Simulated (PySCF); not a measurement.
**Excited-state calculation of C₄H₇NOSi**

The run: excited-state calculation of C₄H₇NOSi. Method and program: TDDFT CAM-B3LYP/def2-SVPD, vertical, gas phase, core orbitals frozen in the response (PySCF 2.14.0).

The geometry comes from this level: GFN2-xTB. It belongs to a series of runs on one base structure; here: constitutional isomer.

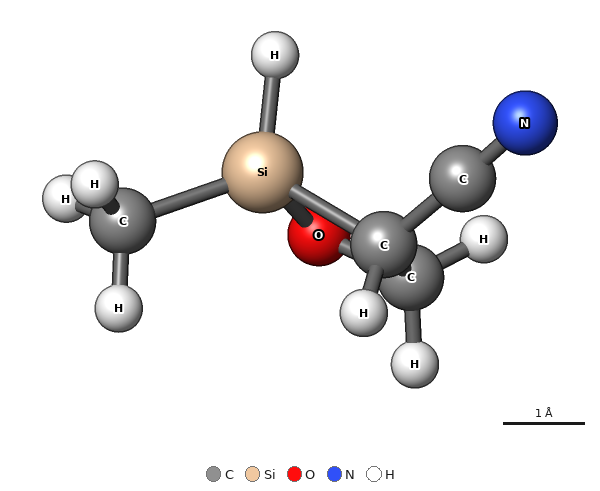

*The input geometry (ball-and-stick view, seen at a tilt).*

Bond lengths as drawn: C–C 1.42 to 1.54 Å, C–H 1.08 to 1.09 Å, C–N 1.15 Å, C–O 1.43 Å, C–Si 1.89 to 1.94 Å, H–Si 1.46 Å and O–Si 1.66 Å.

The input:
```
{"job": {"kind": "uv", "xc": "CAM-B3LYP", "basis": "def2-SVPD", "nstates": 8, "ntriplets": 3}, "charge": 0, "multiplicity": 1}
C      2.220496     0.527365    -0.216370
Si     0.623392    -0.031191     0.622371
O      0.139521    -1.571092     0.246902
C     -1.121345    -1.233035    -0.334019
C     -1.039073     0.300101    -0.318833
C     -2.077048     0.945318     0.400683
N     -2.900148     1.455395     1.013704
H      2.202706     0.371248    -1.291730
H      3.057645    -0.034152     0.184381
H      2.411592     1.578119    -0.028714
H      0.541951     0.248531     2.052434
H     -1.925312    -1.625344     0.291028
H     -1.189189    -1.667807    -1.331700
H     -0.945864     0.736072    -1.312304
```

The first line tells a small driver script what to run in PySCF; the rest is the geometry in Å.

Command:
```bash
OMP_NUM_THREADS=1 python <driver script> task.json out
```

Log:
```
coarse grid: 12456 points
cycle   1  E = -575.4410412557  dE =  1.108e+00  |g| = 8.349e-01  |ddm| = 5.131e+00
cycle   2  E = -575.2547296874  dE =  1.863e-01  |g| = 1.310e+00  |ddm| = 2.500e+00
cycle   3  E = -575.5900049241  dE = -3.353e-01  |g| = 1.203e-01  |ddm| = 1.572e+00
cycle   4  E = -575.5922813672  dE = -2.276e-03  |g| = 7.439e-02  |ddm| = 2.040e-01
cycle   5  E = -575.5933566574  dE = -1.075e-03  |g| = 2.002e-02  |ddm| = 1.029e-01
cycle   6  E = -575.5934453808  dE = -8.872e-05  |g| = 2.952e-03  |ddm| = 2.750e-02
cycle   7  E = -575.5934477030  dE = -2.322e-06  |g| = 7.856e-04  |ddm| = 7.719e-03
final grid: 116568 points
cycle   8  E = -575.6880566749  dE = -2.728e-05  |g| = 3.267e-03  |ddm| = 6.514e-02
cycle   9  E = -575.6880566296  dE =  4.530e-08  |g| = 3.499e-03  |ddm| = 1.090e-02
cycle  10  E = -575.6880592556  dE = -2.626e-06  |g| = 6.677e-04  |ddm| = 4.170e-03
cycle  11  E = -575.6880593370  dE = -8.143e-08  |g| = 2.359e-04  |ddm| = 9.056e-04
cycle  12  E = -575.6880593467  dE = -9.719e-09  |g| = 1.020e-04  |ddm| = 4.020e-04
cycle  13  E = -575.6880593488  dE = -2.117e-09  |g| = 1.667e-05  |ddm| = 1.115e-04
cycle  14  E = -575.6880593489  dE = -6.958e-11  |g| = 3.748e-06  |ddm| = 3.794e-05
```

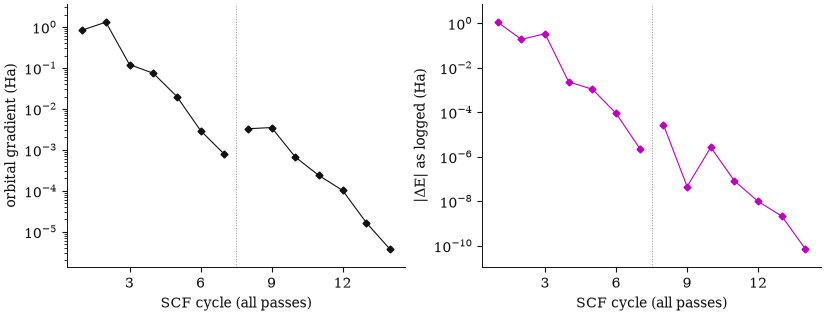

*Convergence of the self-consistent field: orbital gradient and size of the energy change against the SCF cycle. The dotted line marks the change from a coarse to the final integration grid.*

The first 7 cycles use a coarse grid, the final grid takes over at cycle 8, and the field converges after 14 cycles in all.

```
converged SCF energy = -575.6880593489

Static polarisability (au): isotropic 75.423, principal 63.083 70.862 92.324

Singlet excitations
state   eV       nm        f      main configurations
  1   6.7725    183.1   0.01151   H-1->L 0.54, H->L 0.40
  2   6.9761    177.7   0.03413   H->L 0.44, H-1->L 0.36, H->L+2 0.08
  3   7.1510    173.4   0.02262   H->L+2 0.45, H->L+5 0.14, H->L 0.10
  4   7.7062    160.9   0.01436   H-2->L 0.70
  5   7.7232    160.5   0.02116   H->L+3 0.24, H-2->L+2 0.13, H->L+4 0.12
  6   7.8242    158.5   0.01437   H-1->L+2 0.62, H-1->L+1 0.10
  7   8.0371    154.3   0.00383   H->L+1 0.60
  8   8.1233    152.6   0.04345   H-1->L+1 0.56, H-1->L+2 0.11

Triplet excitations (Tamm-Dancoff, eV): 6.1795 6.4598 6.5893
```

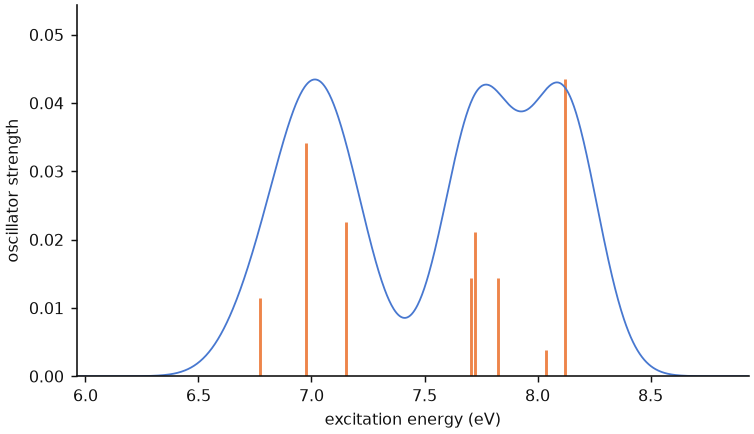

*Computed excitations as sticks (degenerate states added up, dark ones marked on the axis), with a Gaussian envelope of 0.35 eV full width at half maximum, scaled to the tallest.*

Of the 8 states the lowest lies at 6.77 eV (f = 0.012); the strongest line is at 8.12 eV, or 153 nm (f = 0.043).

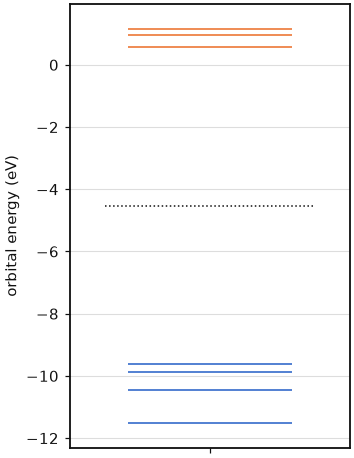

*Orbital energies near the frontier; the dotted line parts filled from empty levels, and levels within 0.02 eV of each other stand side by side.*

Highest filled −9.63 eV, lowest empty 0.57 eV, 10.20 eV apart.

Summary:

- outcome: converged
- total energy: −575.688059 hartree
- HOMO: −9.63 eV
- LUMO: 0.57 eV
- dipole moment: 4.40 D
- mean polarisability: 75.42 a.u.
- lowest singlet excitation: 6.77 eV
- hardware: 1 CPU thread, shared host
- wall time: 47 s
- peak memory: 0.92 GiB

Hardware: one thread of Arm Neoverse V1. The machine was shared with other jobs.
